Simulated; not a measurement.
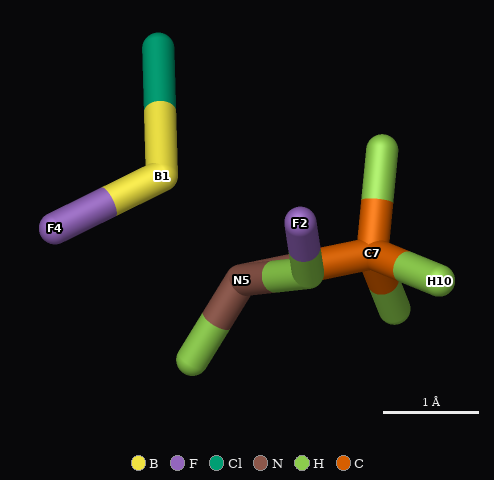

Figure 1. The input geometry (stick view, seen at a tilt; atoms are numbered from 1 in the order of the input). Bond lengths as drawn: B–Cl 1.86 Å, B–F 1.32 Å, C–H 1.11 Å, C–N 1.47 Å, F–H 1.08 Å and H–N 1.06 to 1.17 Å.

**CH5BClF2N: geometry relaxation (part 1 of 2)**

System: CH5BClF2N.
Method: RKS PBE-D4/def2-SVP.

The input holds or restrains some coordinates. It belongs to a series of runs on one base structure; here: pulled along the bonds that form and break, towards end A. Figures and captions count atoms from 1; the log counts them from 0 in places.

## The input
```yaml
crystal:
  periodic: [false, false, false]
  atoms:
    - { symbol: B, position_ang: [0.0, 0.0, 0.0] }
    - { symbol: F, position_ang: [0.0, 0.0, 1.67] }
    - { symbol: Cl, position_ang: [1.6108, 0.0, -0.93] }
    - { symbol: F, position_ang: [-1.1431, 0.0, -0.66] }
    - { symbol: "N", position_ang: [0.3891, -1.712, 0.5833] }
    - { symbol: H, position_ang: [-0.178, -2.5344, 0.2289] }
    - { symbol: C, position_ang: [1.4848, -1.9318, 1.5384] }
    - { symbol: H, position_ang: [1.7455, -3.0105, 1.5613] }
    - { symbol: H, position_ang: [2.3726, -1.3436, 1.2255] }
    - { symbol: H, position_ang: [1.1647, -1.6074, 2.5506] }
    - { symbol: H, position_ang: [0.238, -1.0471, 1.5337] }
basis:
  gaussian: { orbitals: def2-SVP }
hamiltonian:
  xc: pbe
  dispersion: d4
relax:
  f_tol: 0.15
  max_steps: 25
  restrain:
    - { distance: [0, 4], at: 2.75, k: 30.0 }
    - { distance: [10, 1], at: 2.12, k: 30.0 }
    - { distance: [0, 1], at: 1.32, k: 30.0 }
    - { distance: [10, 4], at: 1.06, k: 30.0 }
```

Hardware: 4 threads of Arm Neoverse V1, 24 GiB of memory available, shared host.

Run as:
```bash
dft run input.yaml --threads 4 --pin off --max-ram 5120MiB --backend cpu --events-out ev --progress --plain --runs-dir out
```

## Log
```
The last accepted step is kept in [file] (removed where the run ends without a failure and the disk answers)
Engine: dft, aarch64-unknown-linux-gnu
Functional definition: PBE
  parameter kappa = 0.804
  parameter beta = 0.06672455060314922
  exchange = pbe_x(kappa = kappa, mu = beta*pi^2/3)
  correlation = pbe_c(beta = beta)
1265 factors; their error is unknown
mean field evaluation 1: about -21207.1531 eV, gradient 6.5e1 eV
mean field evaluation 2: about -21141.2150 eV, gradient 1.5e2 eV
mean field evaluation 4: about -21215.8335 eV, gradient 1.2e1 eV
mean field evaluation 8: about -21216.1515 eV, gradient 2.5e-1 eV
mean field evaluation 16: about -21216.0838 eV, gradient 2.6e-3 eV
mean field -21216.08382918 eV, -779.6766999444 hartree, gradient 4.0e-5 eV, S^2 0.000000; 0 other end points of the search recorded, 0 dependent functions left out
the calculation of the forces begins
reference -21216.08386144 eV, -779.6767011297 hartree; 29, 29 occupied and 84, 84 virtual orbitals, 1265 factors
relax step   1: F+E_penalty+E_count = -21216.31471493 eV  Δ(F+E_penalty+E_count) = +0.000e0 eV  max|allowed force component| = 6.861e0 eV/Å  E_restraint = 30.31587705 eV  max|allowed force component, restraints' pulls added| = 3.697e1 eV/Å  Δτ_max = 0.0000 Å  (29 SCF iters, accepted)
  distance B 0 - N 4 = 1.8500 Å
  distance H 10 - F 1 = 1.0824 Å
  distance B 0 - F 1 = 1.6700 Å
  distance H 10 - N 4 = 1.1697 Å
these checks for a lower state are left out or cut short: starts, cluster_reference, orbital_swaps, neighbouring_geometries, increment
1265 factors; their error is unknown
mean field -21216.73167507 eV, -779.7005078415 hartree, gradient 2.2e-5 eV, S^2 0.000000; 0 other end points of the search recorded, 0 dependent functions left out
[... from here on the field's lines of each further geometry are left out, up to the last ...]
relax step   2: F+E_penalty+E_count = -21216.96282148 eV  Δ(F+E_penalty+E_count) = -6.481e-1 eV  max|allowed force component| = 4.056e0 eV/Å  E_restraint = 15.53582662 eV  max|allowed force component, restraints' pulls added| = 2.428e1 eV/Å  Δτ_max = 0.1948 Å  (34 SCF iters, accepted)
relax step   3: F+E_penalty+E_count = -21217.34413654 eV  Δ(F+E_penalty+E_count) = -3.813e-1 eV  max|allowed force component| = 4.341e0 eV/Å  E_restraint = 5.55206069 eV  max|allowed force component, restraints' pulls added| = 1.363e1 eV/Å  Δτ_max = 0.1949 Å  (35 SCF iters, accepted)
relax step   4: F+E_penalty+E_count = -21217.91186510 eV  Δ(F+E_penalty+E_count) = -5.677e-1 eV  max|allowed force component| = 3.977e0 eV/Å  E_restraint = 1.08091194 eV  max|allowed force component, restraints' pulls added| = 5.212e0 eV/Å  Δτ_max = 0.1948 Å  (36 SCF iters, accepted)
relax step   5: F+E_penalty+E_count = -21219.11151745 eV  Δ(F+E_penalty+E_count) = -1.200e0 eV  max|allowed force component| = 3.943e0 eV/Å  E_restraint = 0.12592049 eV  max|allowed force component, restraints' pulls added| = 2.193e0 eV/Å  Δτ_max = 0.1979 Å  (28 SCF iters, accepted)
relax step   6: F+E_penalty+E_count = -21219.93074228 eV  Δ(F+E_penalty+E_count) = -8.192e-1 eV  max|allowed force component| = 2.475e0 eV/Å  E_restraint = 0.04999467 eV  max|allowed force component, restraints' pulls added| = 1.221e0 eV/Å  Δτ_max = 0.1942 Å  (26 SCF iters, accepted)
relax step   7: F+E_penalty+E_count = -21220.15651803 eV  Δ(F+E_penalty+E_count) = -2.258e-1 eV  max|allowed force component| = 1.738e0 eV/Å  E_restraint = 0.03667157 eV  max|allowed force component, restraints' pulls added| = 8.169e-1 eV/Å  Δτ_max = 0.2000 Å  (33 SCF iters, accepted)
relax step   8: F+E_penalty+E_count = -21220.18389850 eV  Δ(F+E_penalty+E_count) = -2.738e-2 eV  max|allowed force component| = 1.234e0 eV/Å  E_restraint = 0.06782594 eV  max|allowed force component, restraints' pulls added| = 2.129e0 eV/Å  Δτ_max = 0.1939 Å  (36 SCF iters, rejected (line search))
relax step   9: F+E_penalty+E_count = -21220.25350372 eV  Δ(F+E_penalty+E_count) = -9.699e-2 eV  max|allowed force component| = 1.072e0 eV/Å  E_restraint = 0.01990043 eV  max|allowed force component, restraints' pulls added| = 4.905e-1 eV/Å  Δτ_max = 0.0944 Å  (30 SCF iters, accepted)
relax step  10: F+E_penalty+E_count = -21220.31690267 eV  Δ(F+E_penalty+E_count) = -6.340e-2 eV  max|allowed force component| = 9.482e-1 eV/Å  E_restraint = 0.01990304 eV  max|allowed force component, restraints' pulls added| = 3.865e-1 eV/Å  Δτ_max = 0.0997 Å  (29 SCF iters, accepted)
relax step  11: F+E_penalty+E_count = -21220.35387439 eV  Δ(F+E_penalty+E_count) = -3.697e-2 eV  max|allowed force component| = 7.132e-1 eV/Å  E_restraint = 0.01397247 eV  max|allowed force component, restraints' pulls added| = 2.431e-1 eV/Å  Δτ_max = 0.1229 Å  (29 SCF iters, accepted)
relax step  12: F+E_penalty+E_count = -21220.37529758 eV  Δ(F+E_penalty+E_count) = -2.142e-2 eV  max|allowed force component| = 5.654e-1 eV/Å  E_restraint = 0.01731485 eV  max|allowed force component, restraints' pulls added| = 4.822e-1 eV/Å  Δτ_max = 0.1706 Å  (28 SCF iters, accepted)
relax step  13: F+E_penalty+E_count = -21220.41564595 eV  Δ(F+E_penalty+E_count) = -4.035e-2 eV  max|allowed force component| = 8.355e-1 eV/Å  E_restraint = 0.01423963 eV  max|allowed force component, restraints' pulls added| = 2.852e-1 eV/Å  Δτ_max = 0.2000 Å  (35 SCF iters, accepted)
relax step  14: F+E_penalty+E_count = -21220.44410104 eV  Δ(F+E_penalty+E_count) = -2.846e-2 eV  max|allowed force component| = 7.027e-1 eV/Å  E_restraint = 0.02276375 eV  max|allowed force component, restraints' pulls added| = 6.820e-1 eV/Å  Δτ_max = 0.1976 Å  (28 SCF iters, accepted)
relax step  15: F+E_penalty+E_count = -21220.45416468 eV  Δ(F+E_penalty+E_count) = -1.006e-2 eV  max|allowed force component| = 8.679e-1 eV/Å  E_restraint = 0.01644563 eV  max|allowed force component, restraints' pulls added| = 5.625e-1 eV/Å  Δτ_max = 0.1212 Å  (29 SCF iters, accepted)
relax step  16: F+E_penalty+E_count = -21220.48332776 eV  Δ(F+E_penalty+E_count) = -2.916e-2 eV  max|allowed force component| = 9.112e-1 eV/Å  E_restraint = 0.01112850 eV  max|allowed force component, restraints' pulls added| = 3.290e-1 eV/Å  Δτ_max = 0.1857 Å  (28 SCF iters, accepted)
relax step  17: F+E_penalty+E_count = -21220.48786514 eV  Δ(F+E_penalty+E_count) = -4.537e-3 eV  max|allowed force component| = 6.332e-1 eV/Å  E_restraint = 0.01221826 eV  max|allowed force component, restraints' pulls added| = 1.890e-1 eV/Å  Δτ_max = 0.0667 Å  (28 SCF iters, accepted)
the calculation of the forces begins
reference -21220.28852420 eV, -779.8312196362 hartree; 29, 29 occupied and 84, 84 virtual orbitals, 1265 factors
relax step  18: F+E_penalty+E_count = -21220.48872909 eV  Δ(F+E_penalty+E_count) = -8.639e-4 eV  max|allowed force component| = 7.904e-1 eV/Å  E_restraint = 0.01117776 eV  max|allowed force component, restraints' pulls added| = 6.811e-2 eV/Å  Δτ_max = 0.0667 Å  (28 SCF iters, accepted)
  distance B 0 - N 4 = 2.7342 Å
  distance H 10 - F 1 = 2.1289 Å
  distance B 0 - F 1 = 1.3294 Å
  distance H 10 - N 4 = 1.0419 Å
1265 factors; their error is unknown
mean field evaluation 160: about -21220.2885 eV, gradient 1.0e-2 eV
```

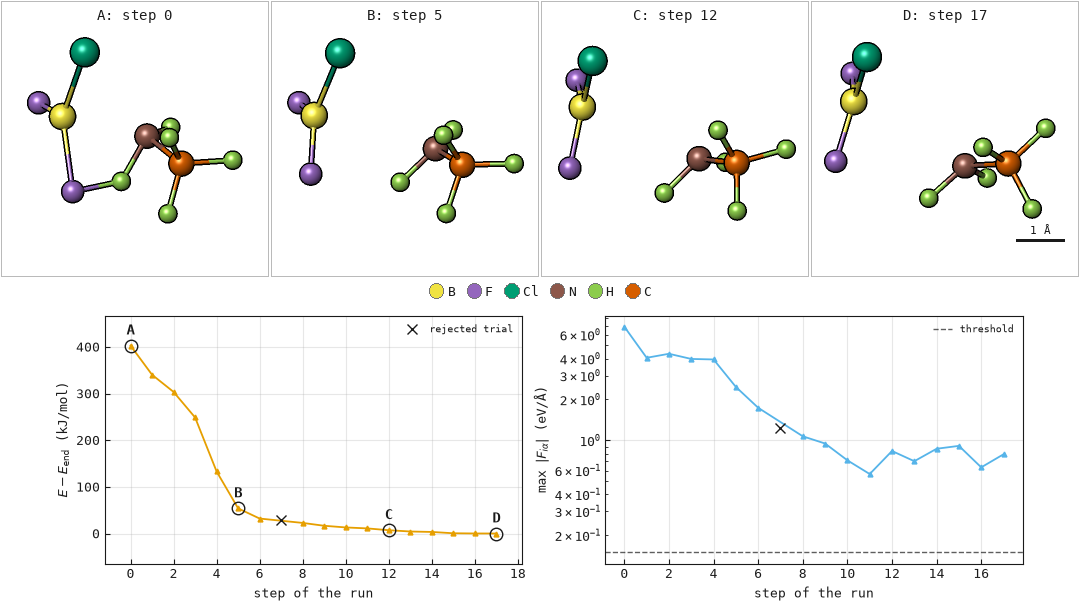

Figure 2. Frames of the restrained relaxation (ball-and-stick view, seen at a tilt) above the curves, on which the letters mark them (the first geometry is step 0 here and step 1 in the log).

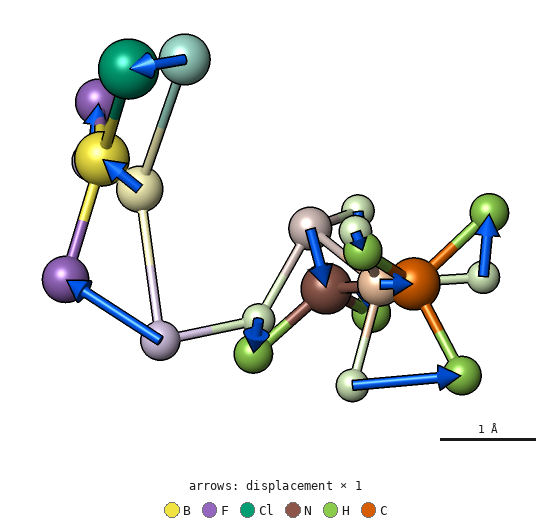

Figure 3. Start (faint) and end (solid) with the displacements as blue arrows, at true length (ball-and-stick view, seen at a tilt). The two geometries are laid on each other by the best rigid fit. The atom that moves furthest after the best rigid fit is F2 (1.24 Å). By element the largest moves are F 1.24 Å, H 1.17 Å, Cl 0.67 Å, N 0.66 Å, B 0.51 Å, C 0.36 Å. Distances before and after: F2–H11 1.082 → 2.129 Å, B1–F2 1.670 → 1.329 Å, N5–H11 1.170 → 1.042 Å, B1–Cl3 1.860 → 1.764 Å. Bonds break: F2–H11 (1.08 → 2.13 Å). Among the angles that change: C7–N5–H11 69.7° → 112.0°, H6–N5–H11 130.1° → 107.5°, H6–N5–C7 120.0° → 112.1°. The energy falls by 402.7 kJ/mol in 17 geometry steps. Largest force component: 6.9 eV/Å at the start, 0.79 eV/Å at the end. The line search rejected the trial step at point 7 (counted from 0) and went back. (Atoms are counted from 1 in the order of the input.)

```
mean field -21220.28848882 eV, -779.8312183360 hartree, gradient 2.2e-5 eV, S^2 0.000000; 1 other end points of the search recorded, 0 dependent functions left out
the calculation of the forces begins
reference -21220.28852420 eV, -779.8312196362 hartree; 29, 29 occupied and 84, 84 virtual orbitals, 1265 factors
Total energy: -21220.48876447 eV, -779.8385783304 hartree
Atom 0 at    -0.068987     0.388176    -0.310140 Å, force     0.177506    -0.480881    -0.011507 eV/Å
Atom 1 at    -0.573986     0.713829     0.875686 Å, force    -0.181820     0.345245     0.146002 eV/Å
Atom 2 at     1.607387     0.788437    -0.687003 Å, force     0.011957    -0.011242     0.019656 eV/Å
Atom 3 at    -0.882280    -0.044851    -1.262653 Å, force    -0.020530    -0.008047    -0.000699 eV/Å
Atom 4 at     0.299413    -1.886952     1.160906 Å, force    -0.212497     0.790358     0.061833 eV/Å
Atom 5 at    -0.335932    -2.692009     1.161472 Å, force    -0.020419    -0.004476    -0.004362 eV/Å
Atom 6 at     1.646798    -2.252494     1.577360 Å, force     0.012243     0.005392     0.044399 eV/Å
Atom 7 at     2.057315    -3.018914     0.889743 Å, force    -0.001322    -0.016984    -0.022355 eV/Å
Atom 8 at     2.313920    -1.369218     1.500533 Å, force    -0.030136     0.005111    -0.008711 eV/Å
Atom 9 at     1.737041    -2.654097     2.616517 Å, force    -0.004035     0.000790    -0.015171 eV/Å
Atom 10 at    -0.116289    -1.158707     1.779278 Å, force     0.269053    -0.625266    -0.209085 eV/Å
Dipole moment:     0.002754    -0.300476     0.333258 e Å
```

## Trajectory as extended XYZ (Å, eV, eV/Å), 18 frames, from step=1 to step=18
```
11
Properties=species:S:1:pos:R:3:forces:R:3 step=1 energy=-21216.31472
B     0.0000    0.0000    0.0000    2.8316  -5.5316   0.8204
F     0.0000    0.0000    1.6700   -1.3077   6.8610   0.3633
Cl    1.6108    0.0000   -0.9300   -0.4973   2.2753   0.0201
F    -1.1431    0.0000   -0.6600   -0.2948   1.0242   0.5907
N     0.3891   -1.7120    0.5833   -1.3811  -1.7721  -1.5170
H    -0.1780   -2.5344    0.2289    0.8782   0.8968   0.8631
C     1.4848   -1.9318    1.5384    1.3334  -1.6384  -0.9991
H     1.7455   -3.0105    1.5613    0.1747   0.1218   0.1938
H     2.3726   -1.3436    1.2255    0.1904  -0.0770   0.1205
H     1.1647   -1.6074    2.5506    0.6507  -0.3168   0.5245
H     0.2380   -1.0471    1.5337   -2.5782  -1.8433  -0.9803
11
Properties=species:S:1:pos:R:3:forces:R:3 step=2 energy=-21216.96282
B    -0.0079    0.1173    0.0177    2.1460  -4.0562   1.6467
F    -0.0364    0.1798    1.6045   -0.3889   2.9451  -2.4497
Cl    1.6013    0.0308   -0.9264   -0.9404   1.9011   0.4184
F    -1.1463    0.0165   -0.6518    0.0025   0.9326   0.5737
N     0.4106   -1.8535    0.6270   -0.9179   3.5324   0.7716
H    -0.1807   -2.5645    0.2350   -0.2240  -1.0045   0.5651
C     1.5090   -1.9600    1.5453    1.7809  -1.9438  -0.1032
H     1.7567   -3.0202    1.5682    0.8656  -0.5533   0.6470
H     2.3755   -1.3455    1.2246    0.1936  -0.1072  -0.0489
H     1.1748   -1.6137    2.5542    0.8148  -0.3560   0.3866
H     0.2279   -1.1738    1.5033   -3.3322  -1.2902  -2.4074
11
Properties=species:S:1:pos:R:3:forces:R:3 step=3 energy=-21217.34414
B    -0.0196    0.2465    0.0443    1.5579  -3.2824   1.2987
F    -0.0569    0.3476    1.5075   -0.0986   1.6368  -2.9444
Cl    1.5852    0.0512   -0.9163   -1.2032   1.7342   0.6743
F    -1.1440    0.0265   -0.6433    0.2954   0.9902   0.6387
N     0.4296   -1.9515    0.6755   -0.8594   4.3412   0.4740
H    -0.1866   -2.5861    0.2402   -0.5621  -1.6981   0.1464
C     1.5342   -1.9862    1.5528    2.2940  -1.9347   0.5200
H     1.7739   -3.0321    1.5793    1.4524  -1.1030   0.9412
H     2.3782   -1.3463    1.2228    0.2662  -0.1157  -0.1355
H     1.1869   -1.6188    2.5578    0.9722  -0.4228   0.2217
H     0.2036   -1.3374    1.4810   -4.1149  -0.1455  -1.8351
```

Run time: the PBE-D4/def2-SVP relaxation behind this (11 atoms in its input) took 27 s of wall time on 4 threads of Arm Neoverse V1. The machine was shared, so the time is rough. The program was a development build.
